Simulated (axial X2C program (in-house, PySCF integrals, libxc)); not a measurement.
Relativistic diatomic calculation for CdCu

System: CdCu, single determinant with Ω = 3/2 (not the lowest found). The distance is the PBE0 minimum at charge 0.
Method: expectation values, HF and Kohn-Sham, two-component X2C with atomic mean-field Coulomb and Gaunt terms, Cd dyall-cv3z, Cu dyall-cv3z (cores contracted) (axial X2C program (in-house, PySCF integrals, libxc)).

**Input file**
```
{"zs": [48, 29], "q": 0, "bas": ["dyall-cv3z", "dyall-cv3z"], "r0": 2.48, "levels": ["PBE0", "HF", "PBE", "TPSSh", "r2SCAN"], "nst": 3}
```

The line is the task of a batch: nuclear charges, charge, bases, the levels to run, a first guess of the distance and further settings. This report covers the levels named above. The log is that of the reference distance, started from orbitals converged before.

Hardware: 1 thread of Arm Neoverse N1, 16 GiB of memory available, shared host.

Launched within a batch (the task file carries these settings):
```bash
python <driver script> task.json out
```

**The program's output**
```
two-component X2C + atomic mean field  PBE0
basis functions 255  fitting functions 1235  grid points 5802
iter        total energy     max residual
   1      -7245.385316057     2.19e-05
   2      -7245.385316093     5.21e-05
   3      -7245.385316114     1.33e-05
   4      -7245.385316135     8.41e-06
   5      -7245.385316160     9.80e-06
   6      -7245.385316167     1.58e-06
   7      -7245.385316167     4.77e-07
converged
one-electron -10579.03365172  Coulomb 3273.02287190  exact exchange -54.89887937  xc functional -168.43714922  nuclear repulsion 287.51548696  atomic mean-field constant -3.55399473
```

**Expectation values by level of theory**

```csv
quantity,PBE0,HF,PBE,TPSSh,r2SCAN
effective field for an electron dipole moment (GV/cm),−0.0614,−3.38,0.134,−0.0552,−0.179
field gradient at the first nucleus (a.u.),1.07,0.734,1.18,1.13,1.14
field gradient at the second nucleus (a.u.),0.272,−0.120,0.487,0.348,0.356
"A∥/gI, first nucleus (MHz)",104,748,89.6,141,72.2
"A∥/gI, second nucleus (MHz)",−14.8,−303,16.9,−15.7,−30.3
```

Each column comes from one determinant, in a basis with contracted cores. The levels disagree widely: the effective field runs from −3.38 to 0.134 GV/cm, A∥/gI at the first nucleus runs from 72.2 to 748 MHz, A∥/gI at the second nucleus runs from −303 to 16.9 MHz and the field gradient at the second nucleus runs from −0.120 to 0.487 a.u. They may not all have settled in the same state, and these values aren't reliable properties of the molecule.

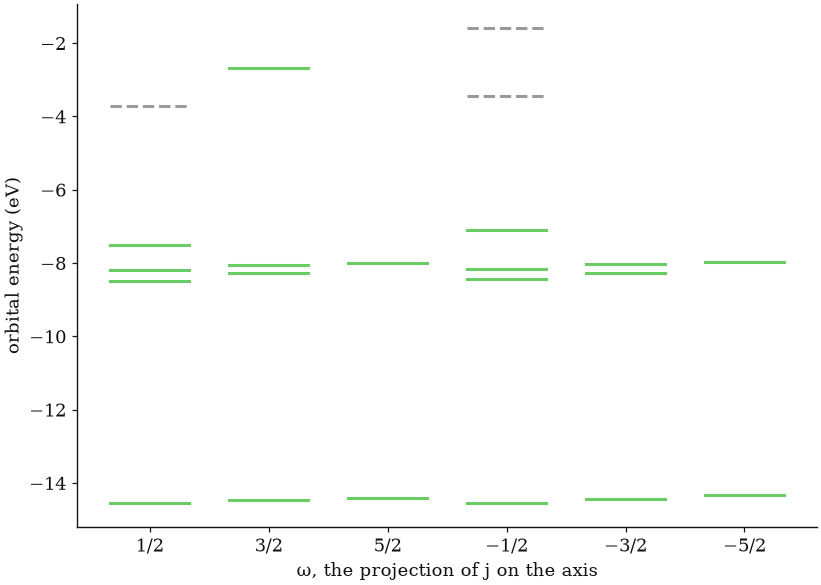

Fig. 1: Orbital energies (PBE0) near the frontier at 2.56 Å, filled (solid) and empty (dashed). The highest filled spinor (3/2; 64 % Cd p, 34 % Cu p) lies at −2.69 eV, the lowest empty one (1/2; 38 % Cu s, 32 % Cd p) at −3.71 eV.

**Results in brief**

```
   quantity                                            value
    outcome  converged; the levels of theory disagree widely
  wall time                                             11 s
peak memory                                         0.52 GiB
```
